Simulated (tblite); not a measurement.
**C6H8BrFSi: geometry relaxation (part 2 of 2)**

The same run, continued: C6H8BrFSi; GFN2-xTB geometry optimisation, gas phase (tblite 0.8.0). It belongs to a series of runs on one base structure; here: H on C replaced by vinyl.

Geometry of the input (Å):
```
C  -2.9053  0.5993  0.8818
C  -2.0712  0.5488  -0.1434
C  -1.2127  -0.6310  -0.4527
Br -2.1327  -1.6746  -1.8089
Si 0.4116  -0.1379  -1.2352
C  1.7850  -0.1550  -0.0107
C  2.5104  -0.7663  0.9337
F  2.6360  -1.9369  1.6300
C  2.9073  0.6205  0.5970
H  -3.0814  -0.2076  1.5907
H  -3.4850  1.5264  1.0125
H  -1.9942  1.4148  -0.7674
H  -0.9560  -1.2130  0.4500
H  0.3254  1.1285  -1.9519
H  0.7206  -1.1780  -2.2202
H  2.6688  1.3522  1.4140
H  3.8663  0.7219  0.0707
```

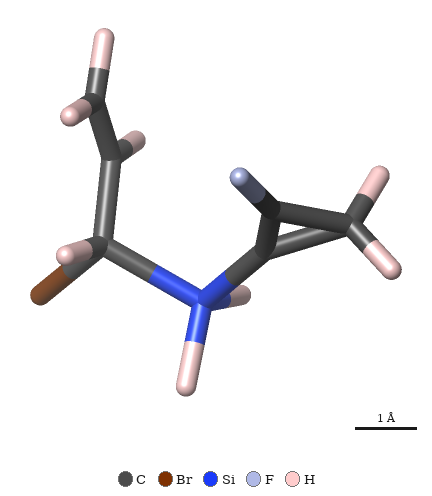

*The geometry at step 158 of the log (stick view, seen at a tilt).*

Trajectory as extended XYZ, continued:
```
17
Properties=species:S:1:pos:R:3:forces:R:3 step=105 energy=-743.82133
C    -1.9849    0.5144    1.1997    0.0040   0.0010  -0.0010
C    -1.8983    0.4410   -0.1172    0.0060  -0.0050  -0.0030
C    -1.3197   -0.7144   -0.8377    0.0040   0.0010   0.0110
Br   -2.4320   -1.1726   -2.4083    0.0010   0.0080   0.0040
Si    0.4429   -0.3439   -1.5174   -0.0100  -0.0110   0.0140
C     1.4873   -0.1281    0.0022    0.0090  -0.0040   0.0350
C     1.8671   -0.4994    1.1909   -0.0130   0.0050  -0.0240
F     1.7926   -1.3582    2.1854   -0.0010   0.0160   0.0060
C     2.5377    0.7311    0.7410    0.0050  -0.0040  -0.0090
H    -1.6680   -0.2966    1.8352   -0.0110   0.0020  -0.0020
H    -2.3680    1.3911    1.6924    0.0000  -0.0180   0.0020
H    -2.2222    1.2657   -0.7379    0.0050   0.0050   0.0000
H    -1.3240   -1.6083   -0.2139   -0.0010   0.0030  -0.0100
H     0.3985    0.8977   -2.2853   -0.0020   0.0050  -0.0100
H     0.8724   -1.4940   -2.3121    0.0110  -0.0010  -0.0050
H     2.2375    1.6891    1.1494    0.0110  -0.0020   0.0060
H     3.5741    0.6975    0.4237   -0.0180  -0.0020  -0.0130
17
Properties=species:S:1:pos:R:3:forces:R:3 step=122 energy=-743.82485
C    -2.0103    0.4549    1.2209    0.0010  -0.0010  -0.0290
C    -1.8507    0.4362   -0.0912   -0.0030   0.0060   0.0110
C    -1.3095   -0.7194   -0.8394    0.0030   0.0000   0.0110
Br   -2.4483   -1.1062   -2.4111   -0.0050  -0.0060  -0.0090
Si    0.4504   -0.3611   -1.5265   -0.0120   0.0120   0.0030
C     1.4764   -0.1267    0.0018    0.0090   0.0110  -0.0170
C     1.8283   -0.4400    1.2147    0.0120   0.0090   0.0050
F     1.7110   -1.2305    2.2593   -0.0070  -0.0080   0.0150
C     2.5505    0.7351    0.7008    0.0070  -0.0030  -0.0190
H    -1.7911   -0.4059    1.8310    0.0030   0.0010   0.0090
H    -2.3602    1.3337    1.7339   -0.0060  -0.0180   0.0060
H    -2.0811    1.3096   -0.6872   -0.0070  -0.0030   0.0050
H    -1.3339   -1.6267   -0.2357   -0.0120   0.0060  -0.0170
H     0.3983    0.8865   -2.2868    0.0080  -0.0090  -0.0150
H     0.8932   -1.4980   -2.3338   -0.0100   0.0040   0.0250
H     2.2849    1.7265    1.0475    0.0020   0.0060   0.0080
H     3.5851    0.6440    0.3918    0.0180  -0.0070   0.0080
17
Properties=species:S:1:pos:R:3:forces:R:3 step=140 energy=-743.83214
C    -2.0728    0.2837    1.2709   -0.0040   0.0060  -0.0060
C    -1.8203    0.4104   -0.0202    0.0060   0.0250  -0.0050
C    -1.3226   -0.6903   -0.8729   -0.0110   0.0090   0.0120
Br   -2.4600   -0.8625   -2.4890    0.0160  -0.0060  -0.0060
Si    0.4623   -0.3877   -1.5207    0.0080   0.0040   0.0020
C     1.4770   -0.0620   -0.0008   -0.0070   0.0060   0.0000
C     1.7564   -0.2377    1.2580   -0.0210  -0.0110   0.0170
F     1.4996   -0.8380    2.4006    0.0130   0.0050  -0.0110
C     2.6444    0.7424    0.6122   -0.0010  -0.0010   0.0110
H    -1.9699   -0.6599    1.7805    0.0210  -0.0130   0.0050
H    -2.3852    1.1202    1.8715   -0.0140  -0.0070  -0.0080
H    -1.9417    1.3663   -0.5139    0.0050  -0.0140   0.0000
H    -1.4136   -1.6503   -0.3656   -0.0010  -0.0020   0.0100
H     0.4652    0.8001   -2.3731   -0.0120  -0.0080   0.0000
H     0.8995   -1.5952   -2.2231   -0.0070   0.0180  -0.0050
H     2.5100    1.7995    0.8100    0.0040   0.0070  -0.0160
H     3.6646    0.4729    0.3657    0.0060  -0.0180   0.0000
17
Properties=species:S:1:pos:R:3:forces:R:3 step=158 energy=-743.83401
C    -2.1002    0.2868    1.2677    0.0250  -0.0020  -0.0060
C    -1.8454    0.4125   -0.0235   -0.0140  -0.0120   0.0240
C    -1.3208   -0.6846   -0.8636    0.0000  -0.0140  -0.0160
Br   -2.4245   -0.8801   -2.4996   -0.0140  -0.0020  -0.0040
Si    0.4622   -0.3726   -1.5098    0.0090   0.0050  -0.0200
C     1.4854   -0.0578    0.0062   -0.0280   0.0220  -0.0440
C     1.7650   -0.2299    1.2649    0.0140  -0.0250   0.0340
F     1.5115   -0.8262    2.4097   -0.0110   0.0040   0.0120
C     2.6735    0.7237    0.6083   -0.0010   0.0110   0.0000
H    -1.9624   -0.6481    1.7866   -0.0040   0.0030  -0.0140
H    -2.4424    1.1165    1.8609   -0.0050   0.0040  -0.0020
H    -1.9934    1.3599   -0.5245    0.0040  -0.0010  -0.0130
H    -1.4100   -1.6434   -0.3546    0.0120  -0.0070   0.0190
H     0.4395    0.8135   -2.3654    0.0130   0.0000   0.0230
H     0.9055   -1.5696   -2.2286   -0.0170   0.0260   0.0170
H     2.5639    1.7857    0.7965    0.0160  -0.0100  -0.0130
H     3.6854    0.4259    0.3590    0.0000   0.0000   0.0040
17
Properties=species:S:1:pos:R:3:forces:R:3 step=175 energy=-743.84404
C    -2.1255    0.2839    1.2539    0.0140   0.0200   0.0120
C    -1.9183    0.3677   -0.0483    0.0010  -0.0460   0.0040
C    -1.2998   -0.7114   -0.8486    0.0250  -0.0200   0.0160
Br   -2.3961   -1.0753   -2.4562   -0.0130   0.0000  -0.0340
Si    0.4432   -0.2402   -1.5075   -0.0250  -0.0090   0.0190
C     1.4758    0.0074    0.0127   -0.0220   0.0080  -0.0310
C     1.7037   -0.1376    1.2853    0.0400  -0.0060   0.0510
F     1.3310   -0.6041    2.4577   -0.0040   0.0180  -0.0130
C     2.7807    0.5910    0.5933   -0.0020   0.0110  -0.0030
H    -1.8752   -0.6028    1.8115    0.0000  -0.0260   0.0150
H    -2.5377    1.1027    1.8166   -0.0110   0.0080   0.0000
H    -2.1775    1.2644   -0.5938   -0.0040   0.0230  -0.0120
H    -1.2892   -1.6537   -0.2987    0.0090   0.0450  -0.0090
H     0.3355    1.0048   -2.2647   -0.0050   0.0180  -0.0120
H     0.9502   -1.3460   -2.3177    0.0020  -0.0230  -0.0200
H     2.8705    1.6651    0.7132    0.0020  -0.0270   0.0020
H     3.7217    0.0960    0.3814   -0.0070   0.0040   0.0140
17
Properties=species:S:1:pos:R:3:forces:R:3 step=192 energy=-743.84780
C    -2.1500    0.1923    1.2793    0.0040  -0.0050  -0.0060
C    -1.9089    0.3376   -0.0122   -0.0130  -0.0040  -0.0070
C    -1.2850   -0.7059   -0.8542    0.0150   0.0070   0.0150
Br   -2.3923   -1.0292   -2.4683   -0.0020   0.0040   0.0070
Si    0.4454   -0.2070   -1.5212    0.0020   0.0050  -0.0050
C     1.4713    0.0676   -0.0007    0.0070  -0.0060   0.0050
C     1.6464    0.0320    1.2887    0.0150  -0.0010   0.0000
F     1.1795   -0.2416    2.4876    0.0060   0.0090  -0.0030
C     2.8320    0.5239    0.5667    0.0010   0.0110  -0.0030
H    -1.9239   -0.7233    1.8008    0.0020  -0.0080  -0.0110
H    -2.5727    0.9849    1.8716    0.0080   0.0100  -0.0140
H    -2.1459    1.2644   -0.5187   -0.0050  -0.0030   0.0080
H    -1.2607   -1.6636   -0.3344   -0.0070   0.0000  -0.0080
H     0.3188    1.0277   -2.2960   -0.0060  -0.0040   0.0130
H     0.9686   -1.3126   -2.3235   -0.0030  -0.0040  -0.0020
H     3.0716    1.5814    0.5779   -0.0030  -0.0190   0.0020
H     3.6990   -0.1166    0.4467   -0.0210   0.0080   0.0060
17
Properties=species:S:1:pos:R:3:forces:R:3 step=210 energy=-743.84876
C    -2.1511    0.1518    1.2852    0.0010  -0.0050  -0.0010
C    -1.9196    0.3175   -0.0054   -0.0010   0.0000   0.0000
C    -1.2887   -0.7077   -0.8637    0.0030   0.0010   0.0020
Br   -2.3869   -1.0005   -2.4893   -0.0010   0.0000  -0.0030
Si    0.4423   -0.1903   -1.5144   -0.0010  -0.0020   0.0030
C     1.4686    0.0834    0.0062    0.0000  -0.0020   0.0000
C     1.6343    0.1174    1.2969   -0.0020   0.0020   0.0010
F     1.1440   -0.0424    2.5067    0.0010  -0.0010   0.0000
C     2.8539    0.4822    0.5575   -0.0030   0.0040  -0.0050
H    -1.9154   -0.7707    1.7906    0.0010   0.0060  -0.0040
H    -2.5742    0.9342    1.8904    0.0020  -0.0010  -0.0040
H    -2.1673    1.2493   -0.4970    0.0010  -0.0020   0.0060
H    -1.2657   -1.6763   -0.3647    0.0000   0.0030   0.0020
H     0.3055    1.0520   -2.2749   -0.0020  -0.0010   0.0020
H     0.9737   -1.2849   -2.3263    0.0010   0.0010   0.0010
H     3.1650    1.5194    0.5066    0.0010  -0.0070   0.0000
H     3.6745   -0.2223    0.4858    0.0000   0.0030   0.0020
```

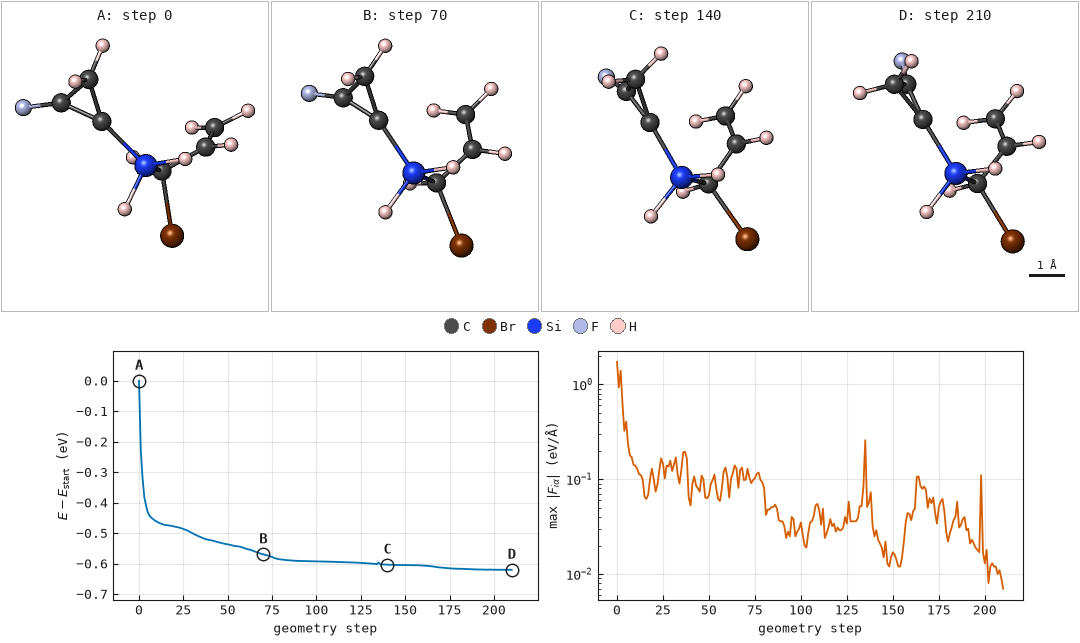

*Frames of the relaxation (ball-and-stick view, seen at a tilt) above the curves, on which the letters mark them (steps are counted from 0).*

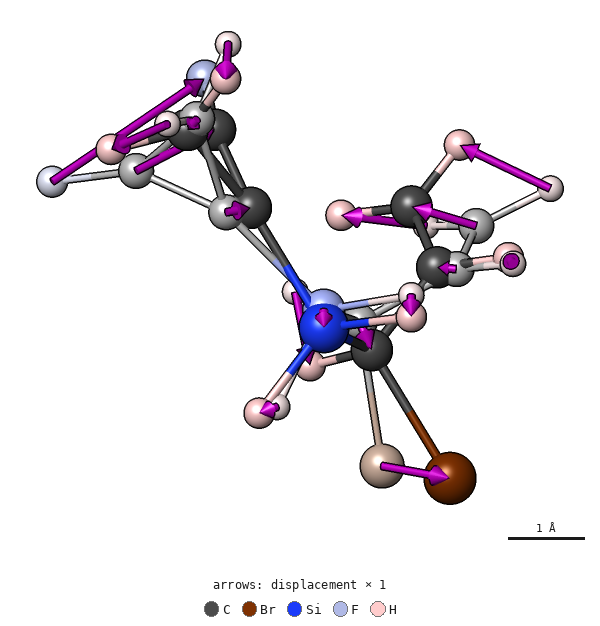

*Start (faint) and end (solid) with the displacements as pink arrows, at true length (ball-and-stick view, seen at a tilt). The two geometries are laid on each other by the best rigid fit.*

After 210 geometry steps the energy has fallen by 0.620 eV. The largest force component goes from 1.7 to 0.007 eV/Å. The atom that moves furthest after the best rigid fit is F8 (2.58 Å). By element the largest moves are F 2.58 Å, H 1.33 Å, C 1.29 Å, Br 1.06 Å, Si 0.28 Å. Among the contacts that change: C7–F8 1.368 → 1.315 Å, C3–Si5 1.869 → 1.920 Å, C6–C9 1.493 → 1.543 Å, C3–Br4 1.943 → 1.984 Å. Among the angles that change: F8–C7–C9 153.2° → 143.2°, Br4–C3–H13 113.4° → 104.8°, C7–C9–H16 112.8° → 119.9°. (Atoms are counted from 1 in the order of the input.)

Key numbers:

| quantity | value |
| --- | --- |
| outcome | converged |
| total energy | −743.8488 eV |
| wall time | 3.5 s |
| peak memory | 0.18 GiB |

Hardware used: one thread of Arm Neoverse N1. The host was shared with other jobs.
